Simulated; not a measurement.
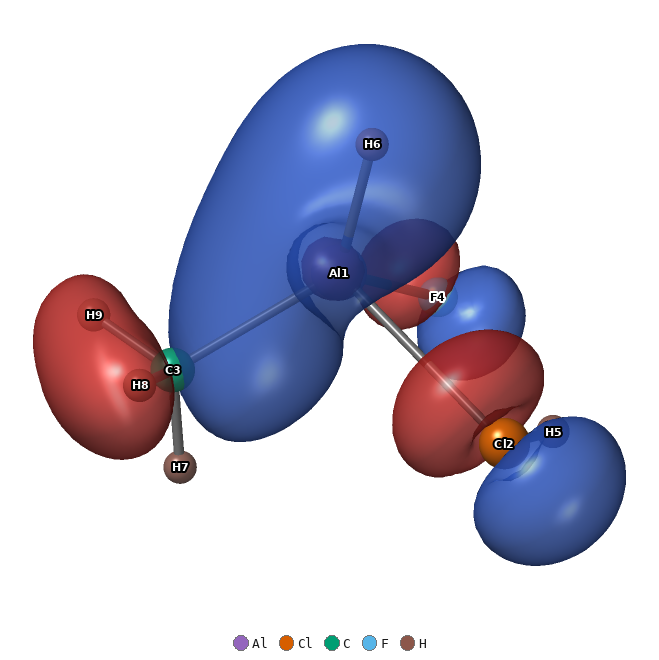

Figure 1: CH5AlClF. The HOMO−1 at ±0.1 Å⁻³ᐟ² (blue and red are the two phases), seen across its widest extent.

The product side of a reaction path; geometry: PBE0-D4/def2-TZVP.

Method: RKS PBE0-D4/def2-TZVPP.

The calculation's input:

```
crystal:
  periodic: [false, false, false]
  atoms:
    - {symbol: Al, position_ang: [-0.588739, 0.558160, 0.060037]}
    - {symbol: Cl, position_ang: [1.449399, 1.202993, -1.517601]}
    - {symbol: C, position_ang: [0.110787, -1.004665, 0.975774]}
    - {symbol: F, position_ang: [-1.371363, 0.315882, -1.406969]}
    - {symbol: H, position_ang: [0.508796, 0.936734, -2.360675]}
    - {symbol: H, position_ang: [-0.852838, 1.965391, 0.730686]}
    - {symbol: H, position_ang: [0.433209, -1.782137, 0.278429]}
    - {symbol: H, position_ang: [0.961873, -0.746561, 1.613200]}
    - {symbol: H, position_ang: [-0.651023, -1.445897, 1.627319]}
basis:
  gaussian: {orbitals: def2-TZVPP}
hamiltonian: {xc: pbe0, dispersion: d4}
output: {orbitals: {seedname: orbitals}}
```

Command:

```sh
dft run in.yaml --threads 4 --pin off --events-out ev --progress --plain --max-ram 9574MiB
```

Question: Describe this orbital and give its energy.

Answer: By Hirshfeld shares it lies mainly on Al1 (about 30 %), H6 (about 25 %), C3 (about 15 %), Cl2 (about 15 %) and F4 (about 10 %). Its energy is −9.50 eV.

The PBE0-D4/def2-TZVPP run behind this (9 atoms in its input) took 1.8 s (wall time) on 4 threads of Arm Neoverse V2. The host was shared with other jobs. The program was a development build.
